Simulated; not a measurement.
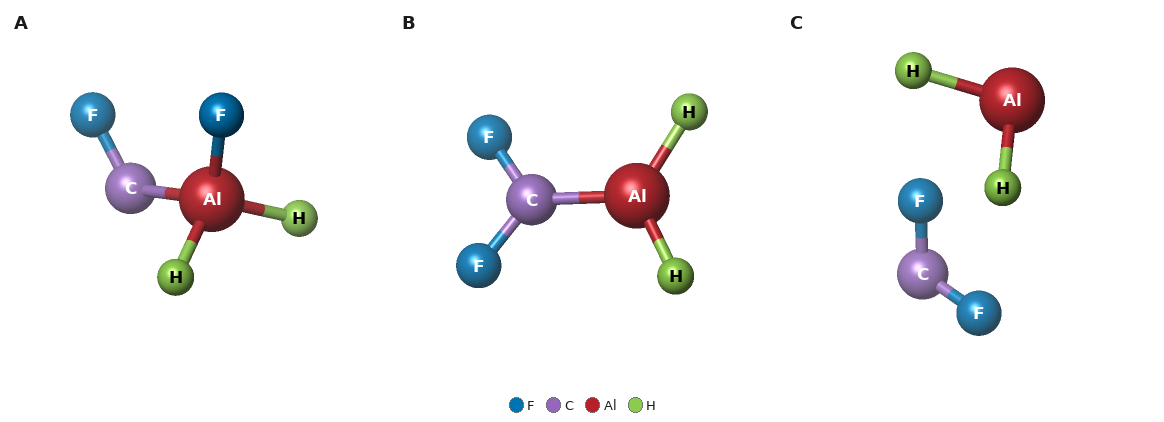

3 stationary structures of one formula. Charge −1, singlet. Geometries: PBE0-D4/def2-TZVPD. Electronic energies: RHF-CCSD(T) (frozen core)/def2-TZVPPD, without zero-point energy. No frequency run is at hand to confirm each as a minimum.

Rank them by energy, lowest first.

A is lowest (Cs); B lies 13.5 kcal/mol above it (C2v), C lies 73.6 kcal/mol above it (C1).

Run times: 3 timed runs behind this (CCSD(T)/def2-TZVPPD; inputs of 6 atoms) needed 48 s to 2.2 min of wall time each, on 2 threads of Arm Neoverse N1. The hosts were shared, and the program was a development build.
